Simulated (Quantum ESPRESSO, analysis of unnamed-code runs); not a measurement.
# SiC (F-43m):N_C (0), modes by finite differences (Quantum ESPRESSO)

Aim: the highest vibrational modes at N_C in SiC (F-43m), charge 0, from forces under small displacements. Model: a cell of 54 host atoms with 1 C taken out and 1 N put in.

Main program and level: Quantum ESPRESSO 7.5; Quantum ESPRESSO plane-wave DFT, PBE, GBRV 1.5 PBE potentials; relaxation and finite-displacement force constants of a defect supercell.

## Step 1: Starting point

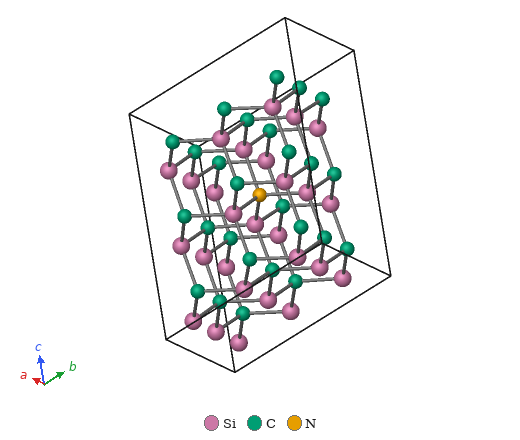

The cell as given, slightly off an axis (silicon pink, carbon teal, nitrogen orange).

The cell holds 54 atoms: 27 Si, 26 C and 1 N. Its edges and angles: a = 9.288 Å, b = 9.288 Å, c = 9.288 Å, α = 60.0°, β = 60.0°, γ = 60.0°. It derives from SiC. Nearest the centre at fractional (0.417, 0.417, 0.417): N28 at 0.01 Å, Si33 at 1.87 Å, Si29 at 1.88 Å, Si27 at 1.89 Å, Si45 at 1.89 Å, C34 at 3.06 Å, C16 at 3.07 Å, C26 at 3.09 Å.

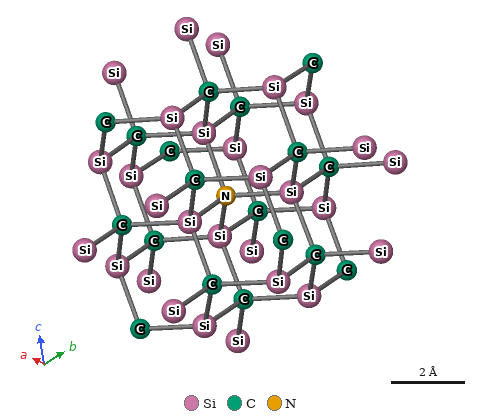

The atoms within 5 Å of the centre.

The host's cell was relaxed beforehand at this level; the supercell's shortest repeat is 9.3 Å, and it is sampled at the zone centre.

## Step 2: Relaxation

Harmonic modes want a structure without forces; the start is slightly displaced and has no symmetry.

The input, pw.in:

```
&CONTROL
  calculation = 'relax'
  prefix = 'pwscf'
  outdir = './tmp'
  pseudo_dir = './pseudo'
  tprnfor = .true.
  disk_io = 'low'
  nstep = 90
  forc_conv_thr = 0.00047
  etot_conv_thr = 0.0001
/
&SYSTEM
  ibrav = 0
  nat = 54
  ntyp = 3
  ecutwfc = 45
  ecutrho = 360
  nbnd = 117
  occupations = 'smearing'
  smearing = 'fd'
  degauss = 0.00073499
  nspin = 2
  starting_magnetization(1) = 0.125
  starting_magnetization(2) = 0.125
  starting_magnetization(3) = 0.1
  tot_magnetization = 1
  nosym = .true.
/
&ELECTRONS
  conv_thr = 5d-08
  electron_maxstep = 100
  mixing_beta = 0.3
/
&IONS
  ion_dynamics = 'bfgs'
/
ATOMIC_SPECIES
Si    28.0850 si_pbe_v1.uspp.F.UPF
C     12.0110 c_pbe_v1.2.uspp.F.UPF
N     14.0070 n_pbe_v1.2.uspp.F.UPF
CELL_PARAMETERS angstrom
   0.0000000000    6.5673021532    6.5673021532
   6.5673021532    0.0000000000    6.5673021532
   6.5673021532    6.5673021532    0.0000000000
ATOMIC_POSITIONS angstrom
Si     0.0000184523    0.0044811831   -0.0041120678
C      1.0811914813    1.0877302971    1.0796756605
Si     2.1900028718    2.2092039464   -0.0073830978
C      3.2743439531    3.2909987073    1.0999036640
Si     4.3797826492    4.3642444148   -0.0004387773
C      5.4831813422    5.4525885761    1.0876861224
Si     2.1605823766   -0.0193430661    2.1614746922
C      3.2801247096    1.0755386616    3.2877200420
Si     4.3805527017    2.1862967535    2.1513493221
C      5.4646714009    3.2829235624    3.2853507114
Si     6.5443501167    4.3710351363    2.1744229315
C      7.6497199534    5.4886652736    3.2715380564
Si     4.3777136099    0.0132658480    4.3694474289
C      5.4710762651    1.0962073210    5.4737085209
Si     6.5489263158    2.1902428212    4.3985837868
C      7.6386453418    3.2965418169    5.4745421047
Si     8.7467808150    4.4082076836    4.3896353311
C      9.8329638962    5.4738695377    5.4814021381
Si    -0.0028317319    2.1993443717    2.1881029579
C      1.1045590723    3.3052289155    3.2735161428
Si     2.1921477969    4.3712518218    2.1910097439
C      3.2658431587    5.4640622703    3.2807081370
Si     4.3916828935    6.5844804833    2.1692478008
C      5.4608321588    7.6715560634    3.2537647798
Si     2.1821531697    2.1876414138    4.3970566601
C      3.2939921351    3.2787428753    5.4672231559
Si     4.3744485044    4.4010543764    4.3717810613
N      5.4681965885    5.4780406303    5.4709402376
Si     6.5643428897    6.5505911460    4.3780286134
C      7.6551987937    7.6793444287    5.4825481218
Si     4.3778392812    2.1991264331    6.5622041099
C      5.4885336897    3.2835700832    7.6706032473
Si     6.5479387545    4.3834016362    6.5419790914
C      7.6313225778    5.4681846411    7.6483535979
Si     8.7588636628    6.6009735026    6.5548263054
C      9.8415940759    7.6649335712    7.6692477114
Si    -0.0026460910    4.3751124805    4.3887383798
C      1.1023489734    5.4572466568    5.4715640745
Si     2.1896300204    6.5514848838    4.3820990219
C      3.2707817294    7.6764335126    5.4756429830
Si     4.3795410327    8.7475374456    4.3764222881
C      5.4427855999    9.8339821177    5.4781943913
Si     2.1571722121    4.3909005633    6.5411107060
C      3.2950021541    5.4600693388    7.6735373783
Si     4.3801657036    6.5442496291    6.5860393844
C      5.4943774016    7.6608654384    7.6577437679
Si     6.5649041487    8.7417755860    6.5837809546
C      7.6537091330    9.8501853735    7.6499530660
Si     4.3688103389    4.3590355582    8.7752589106
C      5.4704404807    5.4872406186    9.8511530987
Si     6.5568861002    6.5624018743    8.7479994051
C      7.6619718985    7.6562235094    9.8464544040
Si     8.7357242506    8.7443001820    8.7812137341
C      9.8408847315    9.8351418229    9.8560131247
K_POINTS gamma
```

On the command line:

```bash
OMP_NUM_THREADS=1 mpirun -n 4 pw.x -in pw.in > pw.out
```

What it wrote:

```text
[shortened: banners, details of potentials and solvers, and blank lines are left out]
     gamma-point specific algorithms are used
     bravais-lattice index     =            0
     lattice parameter (alat)  =      17.5510  a.u.
     unit-cell volume          =    3822.8529 (a.u.)^3
     number of atoms/cell      =           54
     number of atomic types    =            3
     number of electrons       =       217.00 (up: 109.00, down: 108.00)
     number of Kohn-Sham states=          117
     kinetic-energy cutoff     =      45.0000  Ry
     charge density cutoff     =     360.0000  Ry
     scf convergence threshold =      5.0E-08
     mixing beta               =       0.3000
     number of iterations used =            8  plain     mixing
     energy convergence thresh.=      1.0E-04
     force convergence thresh. =      4.7E-04
     Exchange-correlation= SLA  PW   PBE  PBE
                           (   1   4   3   4   0   0   0)
     nstep                     =           90
     crystal axes: (cart. coord. in units of alat)
               a(1) = (   0.000000   0.707107   0.707107 )
               a(2) = (   0.707107   0.000000   0.707107 )
               a(3) = (   0.707107   0.707107   0.000000 )
     PseudoPot. # 1 for Si read from file:
     si_pbe_v1.uspp.F.UPF
     Pseudo is Ultrasoft + core correction, Zval =  4.0
[...]
PseudoPot. # 2 for C  read from file:
     c_pbe_v1.2.uspp.F.UPF
     Pseudo is Ultrasoft + core correction, Zval =  4.0
     PseudoPot. # 3 for N  read from file:
     n_pbe_v1.2.uspp.F.UPF
     Pseudo is Ultrasoft + core correction, Zval =  5.0
     atomic species   valence    mass     pseudopotential
     Si                4.00    28.08500     Si( 1.00)
     C                 4.00    12.01100     C ( 1.00)
     N                 5.00    14.00700     N ( 1.00)
     Starting magnetic structure
     atomic species   magnetization
     Si              0.125
     C               0.125
     N               0.100
     No symmetry found
     site n.     atom                  positions (alat units)
         1        Si     tau(   1) = (   0.0000020   0.0004825  -0.0004427  )
         2        C      tau(   2) = (   0.1164128   0.1171168   0.1162496  )
         3        Si     tau(   3) = (   0.2357994   0.2378668  -0.0007949  )
         4        C      tau(   4) = (   0.3525513   0.3543445   0.1184275  )
[...]
number of k points=     1  Fermi-Dirac smearing, width (Ry)=  0.0007
                       cart. coord. in units 2pi/alat
        k(    1) = (   0.0000000   0.0000000   0.0000000), wk =   1.0000000
     Dense  grid:   220112 G-vectors     FFT dimensions: ( 108, 108, 108)
     Smooth grid:    77959 G-vectors     FFT dimensions: (  75,  75,  75)
     Generating pointlists ...
     new r_m :   0.0818 (alat units)  1.4360 (a.u.) for type    1
     new r_m :   0.0818 (alat units)  1.4360 (a.u.) for type    2
     new r_m :   0.0832 (alat units)  1.4607 (a.u.) for type    3
     starting charge     216.9808, renormalised to     217.0000
     Self-consistent Calculation
     iteration #  1     ecut=    45.00 Ry     beta= 0.30
     total energy              =    -576.89470587 Ry
     estimated scf accuracy    <      12.57743041 Ry
     total magnetization       =     1.00 Bohr mag/cell
     absolute magnetization    =     1.45 Bohr mag/cell
     iteration #  2     ecut=    45.00 Ry     beta= 0.30
     total energy              =    -577.27808995 Ry
     estimated scf accuracy    <       1.89922469 Ry
     total magnetization       =     1.00 Bohr mag/cell
[...]
c_bands:  2 eigenvalues not converged
     c_bands:  1 eigenvalues not converged
[...]
c_bands:  1 eigenvalues not converged
     c_bands:  2 eigenvalues not converged
[...]
[... 68 further cycles ...]
[...]
iteration #  6     ecut=    45.00 Ry     beta= 0.30
     total energy              =    -577.86183735 Ry
     estimated scf accuracy    <          7.4E-10 Ry
     total magnetization       =     1.00 Bohr mag/cell
     absolute magnetization    =     1.24 Bohr mag/cell
     iteration #  7     ecut=    45.00 Ry     beta= 0.30
     Magnetic moment per site  (integrated on atomic sphere of radius R)
     atom   1 (R=0.082)  charge=  0.8573  magn=  0.0040
     atom   2 (R=0.082)  charge=  2.8276  magn=  0.0011
     atom   3 (R=0.082)  charge=  0.8529  magn=  0.0059
     atom   4 (R=0.082)  charge=  2.8274  magn=  0.0011
[...]
End of self-consistent calculation
 ------ SPIN UP ------------
          k = 0.0000 0.0000 0.0000 (  9790 PWs)   bands (ev):
    -6.7906  -5.5692  -3.9047  -3.9039  -3.9032  -3.8626  -3.8621  -3.8619
    -3.8307  -3.4525  -3.1767  -3.1762  -3.1757  -3.1551  -3.1549  -2.2561
    -1.3601  -1.3596  -1.3587  -1.3183  -1.3180  -1.3172  -1.2642  -1.2631
    -1.2622  -1.2619  -1.2614   2.0830   2.0836   2.0845   2.1360   2.3369
[...]
------ SPIN DOWN ----------
          k = 0.0000 0.0000 0.0000 (  9790 PWs)   bands (ev):
    -6.7173  -5.5402  -3.8773  -3.8766  -3.8759  -3.8439  -3.8434  -3.8432
    -3.8134  -3.4229  -3.1558  -3.1552  -3.1547  -3.1399  -3.1397  -2.2375
    -1.3558  -1.3552  -1.3543  -1.3064  -1.3061  -1.3054  -1.2568  -1.2557
    -1.2544  -1.2540  -1.2535   2.1450   2.1455   2.1464   2.1883   2.3703
[...]
the spin up/dw Fermi energies are    11.6536   10.6735 ev
!    total energy              =    -577.86183735 Ry
     estimated scf accuracy    <          1.0E-10 Ry
     smearing contrib. (-TS)   =      -0.00000000 Ry
     internal energy E=F+TS    =    -577.86183735 Ry
     The total energy is F=E-TS. E is the sum of the following terms:
     one-electron contribution =     142.87304706 Ry
     hartree contribution      =      68.24781477 Ry
     xc contribution           =    -220.97353299 Ry
     ewald contribution        =    -568.00916620 Ry
     total magnetization       =     1.00 Bohr mag/cell
     absolute magnetization    =     1.24 Bohr mag/cell
     convergence has been achieved in   7 iterations
     Forces acting on atoms (cartesian axes, Ry/au):
     atom    1 type  1   force =    -0.00021078    0.00001209   -0.00014397
     atom    2 type  2   force =     0.00006955   -0.00013367   -0.00017915
     atom    3 type  1   force =     0.00022939    0.00023591    0.00012201
     atom    4 type  2   force =     0.00014041    0.00004688    0.00019553
[...]
Total force =     0.002392     Total SCF correction =     0.000012
     Energy error            =      1.2E-05 Ry
     Gradient error          =      5.3E-04 Ry/Bohr
     number of scf cycles    =  10
     number of bfgs steps    =   9
     energy             old  =    -577.8618253009 Ry
     energy             new  =    -577.8618373536 Ry
     CASE: energy            _new < energy            _old
     new trust radius        =       0.0018991983 bohr
     new conv_thr            =       0.0000000005 Ry
ATOMIC_POSITIONS (angstrom)
Si              -0.0141878037       -0.0087278246       -0.0105765699
C                1.0850965110        1.0912223928        1.0889126572
Si               2.1829702256        2.1889761896        0.0062072042
C                3.2813617125        3.2872873641        1.0881696778
[...]
Generating pointlists ...
     Self-consistent Calculation
     iteration #  1     ecut=    45.00 Ry     beta= 0.30
     total energy              =    -577.86184635 Ry
     estimated scf accuracy    <       0.00000639 Ry
     total magnetization       =     1.00 Bohr mag/cell
     absolute magnetization    =     1.24 Bohr mag/cell
     iteration #  2     ecut=    45.00 Ry     beta= 0.30
     total energy              =    -577.86184592 Ry
     estimated scf accuracy    <       0.00000193 Ry
     total magnetization       =     1.00 Bohr mag/cell
[...]
iteration #  5     ecut=    45.00 Ry     beta= 0.30
     total energy              =    -577.86184630 Ry
     estimated scf accuracy    <          5.6E-09 Ry
     total magnetization       =     1.00 Bohr mag/cell
     absolute magnetization    =     1.24 Bohr mag/cell
     iteration #  6     ecut=    45.00 Ry     beta= 0.30
     Magnetic moment per site  (integrated on atomic sphere of radius R)
     atom   1 (R=0.082)  charge=  0.8573  magn=  0.0040
     atom   2 (R=0.082)  charge=  2.8275  magn=  0.0011
     atom   3 (R=0.082)  charge=  0.8530  magn=  0.0060
     atom   4 (R=0.082)  charge=  2.8273  magn=  0.0011
[...]
End of self-consistent calculation
 ------ SPIN UP ------------
          k = 0.0000 0.0000 0.0000 (  9790 PWs)   bands (ev):
    -6.7899  -5.5689  -3.9049  -3.9040  -3.9037  -3.8627  -3.8623  -3.8620
    -3.8299  -3.4523  -3.1764  -3.1760  -3.1757  -3.1556  -3.1553  -2.2559
    -1.3606  -1.3601  -1.3596  -1.3177  -1.3176  -1.3172  -1.2643  -1.2635
    -1.2618  -1.2614  -1.2611   2.0833   2.0837   2.0843   2.1360   2.3369
[...]
------ SPIN DOWN ----------
          k = 0.0000 0.0000 0.0000 (  9790 PWs)   bands (ev):
    -6.7166  -5.5399  -3.8775  -3.8767  -3.8764  -3.8440  -3.8436  -3.8434
    -3.8127  -3.4227  -3.1555  -3.1550  -3.1548  -3.1404  -3.1400  -2.2373
    -1.3563  -1.3557  -1.3552  -1.3058  -1.3058  -1.3054  -1.2569  -1.2561
    -1.2539  -1.2535  -1.2533   2.1452   2.1456   2.1463   2.1883   2.3704
[...]
the spin up/dw Fermi energies are    11.6535   10.6734 ev
!    total energy              =    -577.86184630 Ry
     estimated scf accuracy    <          4.0E-10 Ry
     smearing contrib. (-TS)   =      -0.00000000 Ry
     internal energy E=F+TS    =    -577.86184630 Ry
     The total energy is F=E-TS. E is the sum of the following terms:
     one-electron contribution =     142.87272282 Ry
     hartree contribution      =      68.24800382 Ry
     xc contribution           =    -220.97356297 Ry
     ewald contribution        =    -568.00900998 Ry
     total magnetization       =     1.00 Bohr mag/cell
     absolute magnetization    =     1.24 Bohr mag/cell
     convergence has been achieved in   6 iterations
     Forces acting on atoms (cartesian axes, Ry/au):
     atom    1 type  1   force =    -0.00011844    0.00004450   -0.00013483
     atom    2 type  2   force =    -0.00000932   -0.00024559   -0.00014974
     atom    3 type  1   force =     0.00019371    0.00007462    0.00017579
     atom    4 type  2   force =     0.00014313    0.00010525    0.00008584
[...]
Total force =     0.001879     Total SCF correction =     0.000023
     Energy error            =      8.9E-06 Ry
     Gradient error          =      3.9E-04 Ry/Bohr
     bfgs converged in  11 scf cycles and  10 bfgs steps
     (criteria: energy <  1.0E-04 Ry, force <  4.7E-04 Ry/Bohr)
     End of BFGS Geometry Optimization
     Final energy             =    -577.8618463031 Ry
Begin final coordinates
ATOMIC_POSITIONS (angstrom)
Si              -0.0141878037       -0.0087278246       -0.0105765699
C                1.0850965110        1.0912223928        1.0889126572
Si               2.1829702256        2.1889761896        0.0062072042
C                3.2813617125        3.2872873641        1.0881696778
[...]
End final coordinates
   JOB DONE.
```

Elapsed: 5.6 min, on 4 MPI ranks of Arm Neoverse V1, shared host; peak memory 1.4 GiB.

(Part 1 of 2 ends here.)

[Logs are printed without paths, hosts, clocks, repeated set-up lines and the standing remarks that a program may print on its own settings, such as how far it seeks lower states.]

[Hosts, paths, dates, database ids (printed as entryN), source tags and the programs' standing remarks are cut or masked in the printed files.]
